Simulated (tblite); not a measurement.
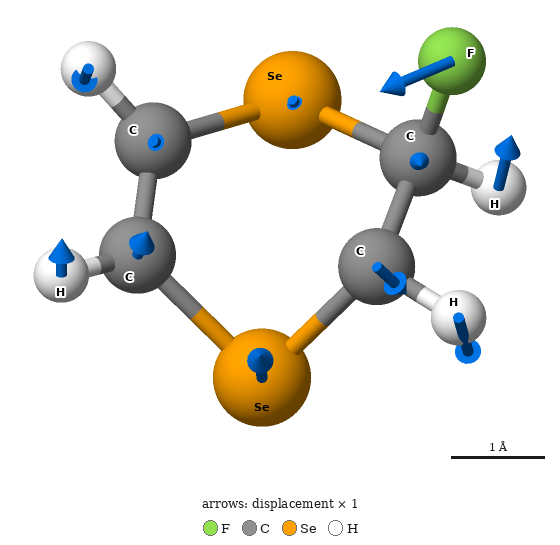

A relaxation of C₄H₄FSe₂ (multiplicity 2). The starting structure is drawn; blue arrows show the displacements, at their true length. The two geometries are superimposed by the best rigid fit.

The picture is a ball-and-stick view, seen at a tilt.

Computed with GFN2-xTB geometry optimisation, gas phase (tblite 0.8.0). 

What did the optimiser do to the structure, and how much energy did it gain?

An H atom moves most after the best rigid fit: 1.35 Å. By element the largest moves are H 1.35 Å, Se 1.10 Å, F 0.94 Å, C 0.63 Å. Near-neighbour distances that change, for instance: Se–Se 3.297 → 3.688 Å, C–Se 1.978 → 2.182 Å, C–C 1.538 → 1.413 Å, C–Se 1.933 → 1.847 Å. Bond angles that change, for instance: C–Se–C 87.7° → 101.8°, C–C–H 110.2° → 120.1°, F–C–Se 108.8° → 99.5°. After 72 geometry steps the energy has fallen by 18.7 kcal/mol.

The GFN2-xTB geometry optimisation behind this (11 atoms in its input) took 0.48 s of wall time on one thread of Arm Neoverse V1, with a peak memory of 0.18 GiB. The host was shared, so the time is rough.
